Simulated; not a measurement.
# BeGa2 (built on the sites of a database entry of SrGa2), mode at q = (0, 0, -0.5) of 183.2i cm⁻¹, pattern of space group no. 11: energy from the parent against largest atomic shift, fitted and tested on a withheld row

System: BeGa2 (built on the sites of a database entry of SrGa2), mode at q = (0, 0, -0.5) of 183.2i cm⁻¹, pattern of space group no. 11, 2 Be and 4 Ga in the cell. Cell as run: a = 4.409, b = 4.409, c = 5.112 Å, angles 90.0, 90.0, 60.0°, 6 atoms. From the study “BeGa2 (built on the sites of a database entry of SrGa2): a soft mode frozen in”.

Method: DFT LDA, scalar-relativistic, plane waves, norm-conserving pseudopotentials. Settings shared by all rows: cutoff 1197.3 eV, Methfessel-Paxton occupations, smearing width 0.2 eV. Each path keeps the symmetry of its pattern, so a lower phase may lie along a pattern not tried. The q mesh stands for a supercell only 5.1 Å across, so branches between the solved wavevectors are rough. A phonon run warned that its eigensolver left some bands unconverged in a pass. The starting cell was built on a prototype and not taken from a measurement, so the phase need not exist.

The table, with one value held back:

| largest atomic shift (Å) | energy from the parent (meV/atom) |
| --- | --- |
| 0 | 0.00 |
| 0.04 | -0.24 |
| 0.08 | -0.95 |
| 0.14 | -2.89 |
| 0.22 | ? |
| 0.32 | -12.13 |
| 0.45 | -16.42 |
| 0.6 | -10.24 |

Q: Choose a law, fit it, and give the withheld energy from the parent (largest atomic shift = 0.22 Å).

**Law.** Measured from the parent, where it is zero, the energy is expanded in even powers of the amplitude, as for a mode whose two signs are alike. In symbols, E = c2 u² + c4 u⁴ + c6 u⁶, with energy from the parent in meV/atom.

**Fit.** Least squares on 6 rows gives c2 = -158.624, c4 = 409.461 and c6 = -132.88.

| largest atomic shift (Å) | computed | fit | computed − fit |
| --- | --- | --- | --- |
| 0.04 | -0.24 | -0.253 | 0.013 |
| 0.08 | -0.95 | -0.998 | 0.048 |
| 0.14 | -2.89 | -2.953 | 0.063 |
| 0.32 | -12.13 | -12.092 | -0.038 |
| 0.45 | -16.42 | -16.434 | 0.014 |
| 0.6 | -10.24 | -10.238 | -0.002 |

The quadratic term is negative, so the parent is unstable along this mode; the fit's minimum lies at u = 0.465 Å, 16.5 meV/atom down.

**Prediction.** At largest atomic shift = 0.22 Å the law predicts -6.733 meV/atom. The computed value is -6.73 meV/atom, within one unit of its last digit of the prediction. The row lies between fitted rows, so this is an interpolation. The miss is of the size of the rounding of the printed values.

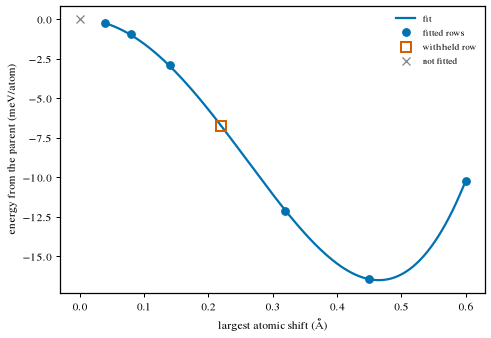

The rows, the fitted law and the withheld row.

Wall times in the study that this comes from, which may hold more runs than are used here (BeGa2, cutoff 1197.3 eV), all on 8 threads of Arm Neoverse V2, shared host:

| run | level | atoms | k-mesh | q-mesh | runs | wall time |
| --- | --- | --- | --- | --- | --- | --- |
| SCF | LDA | 3 | 6×6×6 | – | 1 | 0.46 s |
| cell relaxation | LDA | 3 | 6×6×6 | – | 1 | 9.1 s |
| cell relaxation | LDA | 3 | 12×12×16 | – | 2 | 11 to 23 s each |
| SCF | LDA, spin-orbit | 3 | 12×12×16 | – | 1 | 5.7 s |
| SCF | LDA | 3 | 12×12×16 | – | 1 | 2.6 s |
| DFPT phonons | LDA | 3 | 12×12×16 | – | 1 | 1.8 min |
| DFPT phonons | LDA | 3 | 12×12×16 | 2×2×2 | 1 | 5.4 min |
| SCF | LDA | 6 | 9×9×8 | – | 17 | 4.8 to 17 s each |
| cell relaxation | LDA | 6 | 9×9×8 | – | 1 | 2.7 min |
| cell relaxation | LDA | 6 | 10×10×8 | – | 1 | 94 s |
| DFPT phonons | LDA | 6 | 10×10×8 | – | 1 | 4.5 min |

[Hosts, paths, dates, database ids (printed as entryN), source tags and the programs' standing remarks are cut or masked in the printed files.]
